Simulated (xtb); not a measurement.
**Run report: C₂H₆AlFS, geometry relaxation (part 1 of 3)**

The run: geometry relaxation of C₂H₆AlFS, SMILES C[CH2][Al]([F])[SH]. Method and program: GFN2-xTB, ALPB solvent nitromethane (xtb 6.7.1).

The geometry comes from this level: GFN2-xTB.

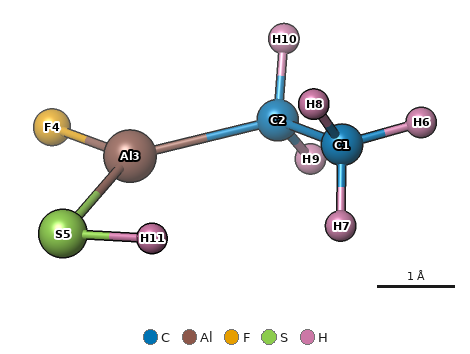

*The structure as given in the input (ball-and-stick view, seen at an oblique angle; atoms are numbered from 1 in the order of the input). Sticks mark near contacts.*

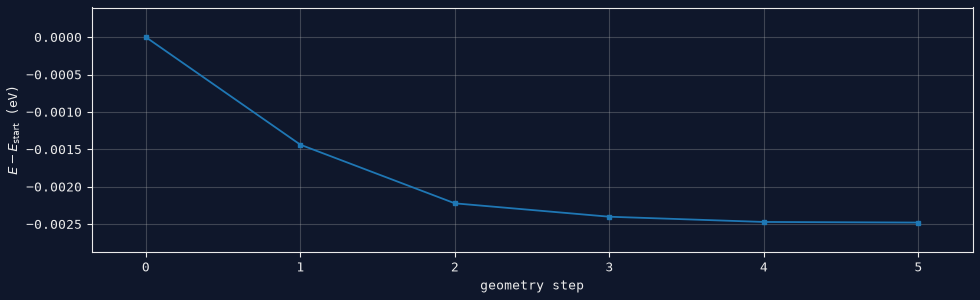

*Progress of the relaxation, step by step (steps are counted from 0).*

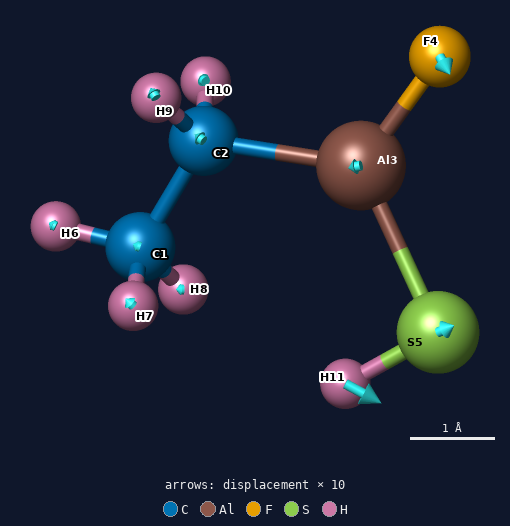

*The starting structure with the displacements as teal arrows, magnified 10 times (ball-and-stick view, seen at a tilt). The two geometries are laid on each other by the best rigid fit.*

The atom that moves furthest after the best rigid fit is H11 (0.049 Å). By element the largest moves are H 0.049 Å, F 0.029 Å, S 0.024 Å, Al 0.017 Å, C 0.015 Å. Among the contacts that change: Al3–F4 1.651 → 1.657 Å, Al3–S5 2.199 → 2.205 Å. Among the angles that change: F4–Al3–S5 116.8° → 114.5°. Over 5 geometry steps the energy falls by 0.002 eV. (Atoms are counted from 1 in the order of the input.)

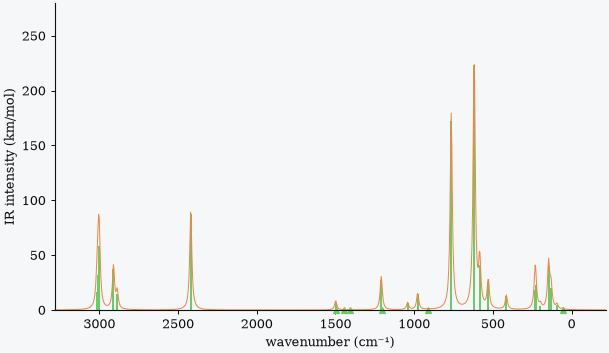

*Harmonic infrared spectrum, unscaled: sticks (degenerate modes added up, dark ones marked on the axis) with a Lorentzian envelope of 16 cm⁻¹ full width, scaled to the tallest stick.*

27 modes from 52 to 3016 cm⁻¹, none imaginary. The strongest line is at 619 cm⁻¹ (224 km/mol).

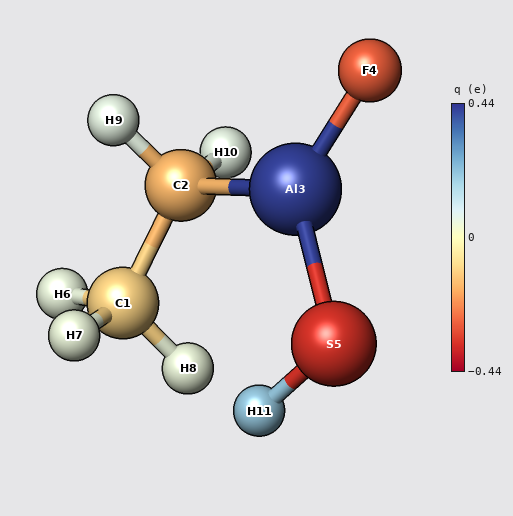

*Mulliken charges, as the colour of each atom (ball-and-stick view, seen at a tilt; atoms are numbered from 1 in the order of the input).*

By element: C −0.15 to −0.10, Al +0.42, F −0.28, S −0.34 and H +0.04 to +0.20 e.

The input that produced these results follows, with the program's output.

## Input (input.xyz)
```
11
start
C     -0.31087000    -0.39908000     1.28148000
C      0.22884000     0.79685000     0.48765000
Al     0.34571000     0.52604000    -1.49050000
F      0.82974000     1.77380000    -2.45708000
S     -0.14022000    -1.37116000    -2.48999000
H     -0.34815000    -0.16864000     2.34614000
H      0.32441000    -1.27460000     1.15077000
H     -1.31815000    -0.66007000     0.95890000
H      1.22013000     1.06780000     0.87091000
H     -0.39881000     1.67547000     0.68157000
H     -0.43264000    -1.96640000    -1.33984000
```

Command:
```bash
xtb input.xyz --alpb nitromethane --ohess tight --gfn 2 -P 1 > input.out
```

## What the program printed
```
* xtb version 6.7.1
   ID    Z sym.   atoms
    1    6 C      1, 2
    2   13 Al     3
    3    9 F      4
    4   16 S      5
    5    1 H      6-11

           -------------------------------------------------
          |                Calculation Setup                |
           -------------------------------------------------

          program call               : xtb input.xyz --alpb nitromethane --ohess tight --gfn 2 -P 1
          coordinate file            : input.xyz
          omp threads                :                     1

           -------------------------------------------------
          |                 G F N 2 - x T B                 |
           -------------------------------------------------

      * Hamiltonian:
        H0-scaling (s, p, d)           1.850000    2.230000    2.230000
        zeta-weighting                 0.500000
      * Dispersion:
        s8                             2.700000
        a1                             0.520000
        a2                             5.000000
        s9                             5.000000
      * Repulsion:
        kExp                           1.500000    1.000000
        rExp                           1.000000
      * Coulomb:
        alpha                          2.000000
        third order                    shell-resolved
        anisotropic                    true
        a3                             3.000000
        a5                             4.000000
        cn-shift                       1.200000
        cn-exp                         4.000000
        max-rad                        5.000000

      * Solvation model:               ALPB
        Solvent                        nitromethane
        Parameter file                 internal GFN2-xTB/ALPB
        Dielectric constant                3.6562E+01
        Reference state                gsolv [1 M gas/solution]
        Free energy shift                  2.4163E-03 Eh       1.5162E+00 kcal/mol
        Temperature                        2.9815E+02 K
        Density                            1.1400E+00 kg/L
        Solvent mass                       6.1040E+01 g/mol
        Interaction kernel             P16
        Born radius scaling (c1)           1.7003E+00
        Born radii integrator          GBOBC
        Born offset                        0.0000E+00 a0       0.0000E+00 AA
        H-bond correction              true
        Ion screening                  false
        Surface tension                    1.0000E-05 Eh       1.5569E+01 dyn/cm
        Grid points                               230 per atom

          ...................................................
          :                      SETUP                      :
          :.................................................:
          :  # basis functions                  38          :
          :  # atomic orbitals                  36          :
          :  # shells                           18          :
          :  # electrons                        30          :
          :  max. iterations                   250          :
          :  Hamiltonian                  GFN2-xTB          :
          :  restarted?                      false          :
          :  GBSA solvation                   true          :
          :  PC potential                    false          :
          :  electronic temp.          300.0000000     K    :
          :  accuracy                    1.0000000          :
          :  -> integral cutoff          0.2500000E+02      :
          :  -> integral neglect         0.1000000E-07      :
          :  -> SCF convergence          0.1000000E-05 Eh   :
          :  -> wf. convergence          0.1000000E-03 e    :
          :  Broyden damping             0.4000000          :
          :  net charge                          0          :
          :  unpaired electrons                  0          :
          ...................................................

 iter      E             dE          RMSdq      gap      omega  full diag
   1    -16.5834789 -0.165835E+02  0.130E+01    4.18       0.0  T
   2    -16.6299751 -0.464962E-01  0.678E+00    3.79       1.0  T
   3    -16.6344137 -0.443860E-02  0.293E+00    3.72       1.0  T
   4    -16.6389179 -0.450427E-02  0.631E-01    3.68       1.0  T
   5    -16.6392020 -0.284047E-03  0.497E-01    3.70       1.0  T
   6    -16.6393564 -0.154384E-03  0.133E-01    3.71       1.0  T
   7    -16.6393593 -0.292304E-05  0.578E-02    3.70       1.0  T
   8    -16.6393625 -0.318757E-05  0.291E-02    3.71       1.0  T
   9    -16.6393636 -0.109440E-05  0.116E-02    3.71       2.6  T
  10    -16.6393637 -0.126778E-06  0.337E-03    3.71       8.9  T
  11    -16.6393637 -0.272324E-08  0.743E-04    3.71      40.6  T
  12    -16.6393637  0.136673E-10  0.458E-04    3.71      65.8  T

   *** convergence criteria satisfied after 12 iterations ***

         #    Occupation            Energy/Eh            Energy/eV
      -------------------------------------------------------------
         1        2.0000           -0.8088700             -22.0105
       ...           ...                  ...                  ...
         9        2.0000           -0.4997876             -13.5999
        10        2.0000           -0.4909064             -13.3582
        11        2.0000           -0.4687405             -12.7551
        12        2.0000           -0.4456319             -12.1263
        13        2.0000           -0.4455343             -12.1236
        14        2.0000           -0.4002002             -10.8900
        15        2.0000           -0.3920909             -10.6693 (HOMO)
        16                         -0.2558266              -6.9614 (LUMO)
        17                         -0.1794277              -4.8825
        18                         -0.1615182              -4.3951
        19                         -0.1054666              -2.8699
        20                         -0.0854437              -2.3250
       ...                                ...                  ...
        36                          1.0993920              29.9160
      -------------------------------------------------------------
                  HL-Gap            0.1362643 Eh            3.7079 eV
             Fermi-level           -0.3239588 Eh           -8.8154 eV

 SCC (total)                   0 d,  0 h,  0 min,  0.005 sec
 SCC setup                      ...        0 min,  0.000 sec (  3.678%)
 Dispersion                     ...        0 min,  0.000 sec (  0.611%)
 classical contributions        ...        0 min,  0.000 sec (  0.176%)
 integral evaluation            ...        0 min,  0.001 sec ( 16.290%)
 iterations                     ...        0 min,  0.002 sec ( 47.849%)
 molecular gradient             ...        0 min,  0.002 sec ( 30.409%)
 printout                       ...        0 min,  0.000 sec (  0.877%)

         :::::::::::::::::::::::::::::::::::::::::::::::::::::
         ::                     SUMMARY                     ::
         :::::::::::::::::::::::::::::::::::::::::::::::::::::
         :: total energy             -16.500963765969 Eh    ::
         :: total w/o Gsasa/hb       -16.495445506904 Eh    ::
         :: gradient norm              0.005378572380 Eh/a0 ::
         :: HOMO-LUMO gap              3.707939244702 eV    ::
         ::.................................................::
         :: SCC energy               -16.639352433641 Eh    ::
         :: -> isotropic ES            0.049110959949 Eh    ::
         :: -> anisotropic ES          0.001317493554 Eh    ::
         :: -> anisotropic XC          0.003043036624 Eh    ::
         :: -> dispersion             -0.005800027020 Eh    ::
         :: -> Gsolv                  -0.008115176769 Eh    ::
         ::    -> Gelec               -0.002596917704 Eh    ::
         ::    -> Gsasa               -0.007664028319 Eh    ::
         ::    -> Ghb                 -0.000270501865 Eh    ::
         ::    -> Gshift               0.002416271120 Eh    ::
         :: repulsion energy           0.138388667672 Eh    ::
         :: add. restraining           0.000000000000 Eh    ::
         :: total charge               0.000000000000 e     ::
         :::::::::::::::::::::::::::::::::::::::::::::::::::::

      -----------------------------------------------------------
     |                   =====================                   |
     |                        A N C O P T                        |
     |                   =====================                   |
     |               Approximate Normal Coordinate               |
     |                Rational Function Optimizer                |
      -----------------------------------------------------------
      -----------------------------------------------------------
     |                   =====================                   |
     |                        A N C O P T                        |
     |                   =====================                   |
     |               Approximate Normal Coordinate               |
     |                Rational Function Optimizer                |
      -----------------------------------------------------------

          ...................................................
          :                      SETUP                      :
          :.................................................:
          :   optimization level             tight          :
          :   max. optcycles                   200          :
          :   ANC micro-cycles                  20          :
          :   degrees of freedom                27          :
          :.................................................:
          :   RF solver                   davidson          :
          :   write xtbopt.log                true          :
          :   linear?                        false          :
          :   energy convergence         0.1000000E-05 Eh   :
          :   grad. convergence          0.8000000E-03 Eh/α :
          :   maxmium RF displ.          1.0000000          :
          :   Hlow (freq-cutoff)         0.1000000E-01      :
          :   Hmax (freq-cutoff)         5.0000000          :
          :   S6 in model hess.         20.0000000          :
          ...................................................

generating ANC from exact Hessian ...
Using Lindh-Hessian (1995)
 Shifting diagonal of input Hessian by    9.2074571422362458E-003
 Lowest  eigenvalues of input Hessian
    0.000000    0.000000    0.000000    0.000000    0.000000    0.000000
    0.010000    0.010320    0.011338    0.012906    0.013214    0.019393
    0.019618    0.031381    0.041419    0.049052    0.052127    0.073423
 Highest eigenvalues
    0.846040    0.996622    1.110570    1.131614    1.175514    1.391578

........................................................................
.............................. CYCLE    1 ..............................
........................................................................

 iter      E             dE          RMSdq      gap      omega  full diag
   1    -16.6393637 -0.166394E+02  0.268E-04    3.71       0.0  T
   2    -16.6393637 -0.225640E-09  0.166E-04    3.71     181.3  T
   3    -16.6393637 -0.134889E-09  0.595E-05    3.71     507.2  T
     SCC iter.                  ...        0 min,  0.001 sec
     gradient                   ...        0 min,  0.002 sec
 * total energy  :   -16.5009638 Eh     change       -0.6962431E-09 Eh
   gradient norm :     0.0053800 Eh/α   predicted     0.0000000E+00 (-100.00%)
   displ. norm   :     0.0549390 α      lambda       -0.1027407E-03
   maximum displ.:     0.0309477 α      in ANC's #7, #3, #6, ...
```

Time and hardware: the xtb run behind this (11 atoms in its input) needed 0.32 s on one thread of Intel Xeon 6975P-C (Granite Rapids). The host was shared with other jobs.
